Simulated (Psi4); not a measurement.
**CF₃ (charge −1): polarizability calculation (part 1 of 2)**

System: CF₃, charge −1.
Method: CCSD/pcseg-1, RHF (Psi4 1.11).

The geometry comes from this level: PBE0-D4/def2-TZVPD.

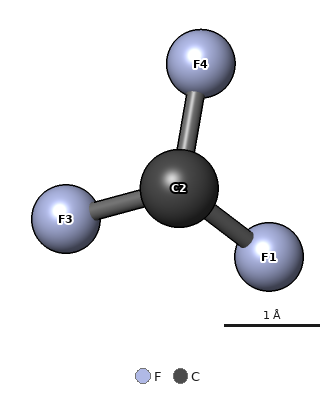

The input geometry (ball-and-stick view, seen on its broad side; atoms are numbered from 1 in the order of the input). Bond lengths as drawn: C–F 1.42 Å.

### Input (input.in)
```
memory 1.6 GB

molecule {
  -1 1
  F     -1.222100     0.038800     0.331900
  C     -0.066700    -0.100500    -0.481500
  F      0.670200    -1.034400     0.293700
  F      0.618700     1.096100    -0.144200
  units angstrom
  symmetry c1
}

set {
  reference rhf
  puream true
  scf_type pk
  num_frozen_docc 0
  omega [589, nm]
}

properties('ccsd/pcseg-1', properties=['polarizability'])
```

Hardware: 1 thread of AMD EPYC (Zen 3), 64 GiB of memory available, shared host.

Launch command:
```bash
psi4 input.in input.out -n 1
```

### What the program printed
```
Psi4 1.11 release

   => Loading Basis Set <=

    Name: PCSEG-1
    Role: ORBITAL
    Keyword: BASIS

         ---------------------------------------------------------
                                   SCF
                              RHF Reference
                        1 Threads,   1525 MiB Core
         ---------------------------------------------------------

  ==> Geometry <==

    Molecular point group: c1
    Full point group: C1

    Geometry (in Angstrom), charge = -1, multiplicity = 1:

       Center              X                  Y                   Z               Mass
    ------------   -----------------  -----------------  -----------------  -----------------
         F           -1.228893128606     0.028605965906     0.283087462035    18.998403162730
         C           -0.073493128606    -0.110694034094    -0.530312537965    12.000000000000
         F            0.663406871394    -1.044594034094     0.244887462035    18.998403162730
         F            0.611906871394     1.085905965906    -0.193012537965    18.998403162730

  Running in c1 symmetry.

  Rotational constants: A =      0.34193  B =      0.34186  C =      0.18745 [cm^-1]
  Rotational constants: A =  10250.81930  B =  10248.70362  C =   5619.73764 [MHz]
  Nuclear repulsion =  119.483227598376715

  Charge       = -1
  Multiplicity = 1
  Electrons    = 34
  Nalpha       = 17
  Nbeta        = 17

  ==> Algorithm <==

  SCF Algorithm Type is PK.
  DIIS enabled.
  MOM disabled.
  Fractional occupation disabled.
  Guess Type is SAD.
  Energy threshold   = 1.00e-10
  Density threshold  = 1.00e-10
  Integral threshold = 1.00e-12

  ==> Primary Basis <==

  Basis Set: PCSEG-1
    Blend: PCSEG-1
    Number of shells: 24
    Number of basis functions: 56
    Number of Cartesian functions: 60
    Spherical Harmonics?: true
    Max angular momentum: 2

  ==> Integral Setup <==

  Using in-core PK algorithm.
   Calculation information:
      Number of atoms:                   4
      Number of AO shells:              24
      Number of primitives:             52
      Number of atomic orbitals:        60
      Number of basis functions:        56

      Integral cutoff                 1.00e-12
      Number of threads:                 1

  Performing in-core PK
  Using 2548812 doubles for integral storage.
  We computed 43758 shell quartets total.
  Whereas there are 45150 unique shell quartets.

  ==> DiskJK: Disk-Based J/K Matrices <==

    J tasked:                  Yes
    K tasked:                  Yes
    wK tasked:                  No
    Memory [MiB]:             1144
    Schwarz Cutoff:          1E-12

  Minimum eigenvalue in the overlap matrix is 2.3693223712E-02.
  Reciprocal condition number of the overlap matrix is 6.8481991539E-03.
    Using symmetric orthogonalization.

  ==> Pre-Iterations <==

  SCF Guess: Superposition of Atomic Densities via on-the-fly atomic UHF (no occupation information).

   -------------------------
    Irrep   Nso     Nmo
   -------------------------
     A         56      56
   -------------------------
    Total      56      56
   -------------------------

  ==> Iterations <==

                        Total Energy        Delta E     RMS |[F,P]|

   @RHF iter SAD:  -334.96087082372145   -3.34961e+02   0.00000e+00
   @RHF iter   1:  -335.97116066641843   -1.01029e+00   8.02704e-03 DIIS/ADIIS
   @RHF iter   2:  -336.01866853532209   -4.75079e-02   4.84266e-03 DIIS/ADIIS
   @RHF iter   3:  -336.04117505479206   -2.25065e-02   4.99351e-04 DIIS/ADIIS
   @RHF iter   4:  -336.04171250413458   -5.37449e-04   9.69554e-05 DIIS
   @RHF iter   5:  -336.04174288907080   -3.03849e-05   2.36157e-05 DIIS
   @RHF iter   6:  -336.04174524595959   -2.35689e-06   5.93267e-06 DIIS
   @RHF iter   7:  -336.04174538603428   -1.40075e-07   1.36016e-06 DIIS
   @RHF iter   8:  -336.04174539262016   -6.58588e-09   3.22505e-07 DIIS
   @RHF iter   9:  -336.04174539305683   -4.36671e-10   9.85582e-08 DIIS
   @RHF iter  10:  -336.04174539309264   -3.58114e-11   4.43951e-08 DIIS
   @RHF iter  11:  -336.04174539309645   -3.80851e-12   6.63307e-09 DIIS
   @RHF iter  12:  -336.04174539309668   -2.27374e-13   8.69233e-10 DIIS
   @RHF iter  13:  -336.04174539309633    3.41061e-13   1.46825e-10 DIIS
   @RHF iter  14:  -336.04174539309656   -2.27374e-13   4.81620e-11 DIIS
  Energy and wave function converged.

  ==> Post-Iterations <==

    Orbital Energies [Eh]
    ---------------------

    Doubly Occupied:

       1A    -26.020188     2A    -26.020119     3A    -26.020103
       4A    -11.145147     5A     -1.413239     6A     -1.329914
       7A     -1.329842     8A     -0.661369     9A     -0.503004
      10A     -0.503000    11A     -0.483071    12A     -0.419600
      13A     -0.419572    14A     -0.367775    15A     -0.367744
      16A     -0.360299    17A     -0.130551

    Virtual:

      18A      0.546372    19A      0.546406    20A      0.653913
      21A      0.855676    22A      0.909169    23A      0.909244
      24A      0.927944    25A      1.482246    26A      1.482249
      27A      1.499796    28A      1.565903    29A      1.565999
      30A      1.660051    31A      1.741373    32A      1.786224
      33A      1.786233    34A      2.100632    35A      2.100643
      36A      2.166649    37A      2.469071    38A      2.469228
      39A      2.535945    40A      2.536081    41A      2.917937
      42A      3.020105    43A      3.025293    44A      3.036653
      45A      3.036697    46A      3.077644    47A      3.077699
      48A      3.119987    49A      3.152839    50A      3.152886
      51A      3.475374    52A      3.533054    53A      3.533137
      54A      3.669901    55A      3.924186    56A      3.924275

    Final Occupation by Irrep:
              A
    DOCC [    17 ]
    NA   [    17 ]
    NB   [    17 ]

  @RHF Final Energy:  -336.04174539309656

   => Energetics <=

    Nuclear Repulsion Energy =            119.4832275983767147
    One-Electron Energy =                -716.0608756441696414
    Two-Electron Energy =                 260.5359026526963362
    Total Energy =                       -336.0417453930965621

Computation Completed

Properties will be evaluated at   0.000000,   0.000000,   0.000000 [a0]

Properties computed using the SCF density matrix

 Multipole Moments:

 ------------------------------------------------------------------------------------
     Multipole            Electronic (a.u.)      Nuclear  (a.u.)        Total (a.u.)
 ------------------------------------------------------------------------------------

 L = 1.  Multiply by 2.5417464519 to convert [e a0] to [Debye]
 Dipole X            :          0.0963384           -0.0437911            0.0525473
 Dipole Y            :          0.1453681           -0.0659573            0.0794108
 Dipole Z            :          0.6936667           -0.3159882            0.3776785
 Magnitude           :                                                    0.3894975

 ------------------------------------------------------------------------------------

	total time  =          2 seconds =       0.03 minutes
 MINTS: Wrapper to libmints.

   Calculation information:
      Number of threads:                 1
      Number of atoms:                   4
      Number of AO shells:              24
      Number of SO shells:              24
      Number of primitives:             52
      Number of atomic orbitals:        60
      Number of basis functions:        56

      Number of irreps:                  1
      Integral cutoff                 1.00e-12
      Number of functions per irrep: [  56 ]

 OEINTS: Overlap, kinetic, potential, dipole, and quadrupole integrals
         stored in file 35.

      Computing two-electron integrals...done
      Computed 1238307 non-zero two-electron integrals.
        Stored in file 33.

	Wfn Parameters:
	--------------------
	Wavefunction         = CCSD
	Number of irreps     = 1
	Number of MOs        = 56
	Number of active MOs = 56
	AO-Basis             = NONE
	Semicanonical        = false
	Reference            = RHF
	Print Level          = 1

	IRREP	# MOs	# FZDC	# DOCC	# SOCC	# VIRT	# FZVR
	-----	-----	------	------	------	------	------
	 A	   56	    0	    17	    0	    39	    0
	Transforming integrals...
	IWL integrals will be deleted.
	(OO|OO)...
	Presorting SO-basis two-electron integrals.
	Sorting File: SO Ints (nn|nn) nbuckets = 1
	Constructing frozen core operators
	Starting first half-transformation.
	Sorting half-transformed integrals.
	First half integral transformation complete.
	Starting second half-transformation.
	Two-electron integral transformation complete.
	(OO|OV)...
	Starting second half-transformation.
	Two-electron integral transformation complete.
	(OO|VV)...
	Starting second half-transformation.
	Two-electron integral transformation complete.
	(OV|OO)...
	Starting first half-transformation.
	Sorting half-transformed integrals.
	First half integral transformation complete.
	Starting second half-transformation.
	Two-electron integral transformation complete.
	(OV|OV)...
	Starting second half-transformation.
	Two-electron integral transformation complete.
	(OV|VV)...
	Starting second half-transformation.
	Two-electron integral transformation complete.
	(VV|OO)...
	Starting first half-transformation.
	Sorting half-transformed integrals.
	First half integral transformation complete.
	Starting second half-transformation.
	Two-electron integral transformation complete.
	(VV|OV)...
	Starting second half-transformation.
	Two-electron integral transformation complete.
	(VV|VV)...
	Starting second half-transformation.
	Two-electron integral transformation complete.
	Frozen core energy     =      0.00000000000000

	Size of irrep 0 of <ab|cd> integrals:      2.313 (MW) /     18.508 (MB)
	Total:                                     2.313 (MW) /     18.508 (MB)

	Size of irrep 0 of <ia|bc> integrals:      1.008 (MW) /      8.067 (MB)
	Total:                                     1.008 (MW) /      8.067 (MB)

	Size of irrep 0 of tijab amplitudes:       0.440 (MW) /      3.517 (MB)
	Total:                                     0.440 (MW) /      3.517 (MB)

	Nuclear Rep. energy          =    119.48322759837671
	SCF energy                   =   -336.04174539309656
	One-electron energy          =   -716.06087563066296
	Two-electron energy          =    260.53590263918966
	Reference energy             =   -336.04174539309656

	total time  =          2 seconds =       0.03 minutes
            **************************
            *                        *
            *        CCENERGY        *
            *                        *
            **************************

    Nuclear Rep. energy (wfn)     =  119.483227598376715
    SCF energy          (wfn)     = -336.041745393096562
    Reference energy    (file100) = -336.041745393096562

    Input parameters:
    -----------------
    Wave function   =     CCSD
    Reference wfn   =     RHF
    Brueckner       =     No
    Memory (Mbytes) =     1600.0
    Maxiter         =     50
    R_Convergence   =     1.0e-07
    E_Convergence   =     1.0e-08
    Restart         =     Yes
    DIIS            =     Yes
    AO Basis        =     NONE
    ABCD            =     NEW
    Cache Level     =     2
    Cache Type      =     LOW
    Print Level     =     1
    Num. of threads =     1
    # Amps to Print =     10
    Print MP2 Amps? =     No
    Analyze T2 Amps =     No
    Print Pair Ener =     No
    Local CC        =     No
    SCS-MP2         =     False
    SCSN-MP2        =     False
    SCS-CCSD        =     False
```

Timing: the Psi4 run behind this (4 atoms in its input) needed 69 s (wall time) on one thread of AMD EPYC 7R43 (Zen 3). The machine was shared with other jobs.
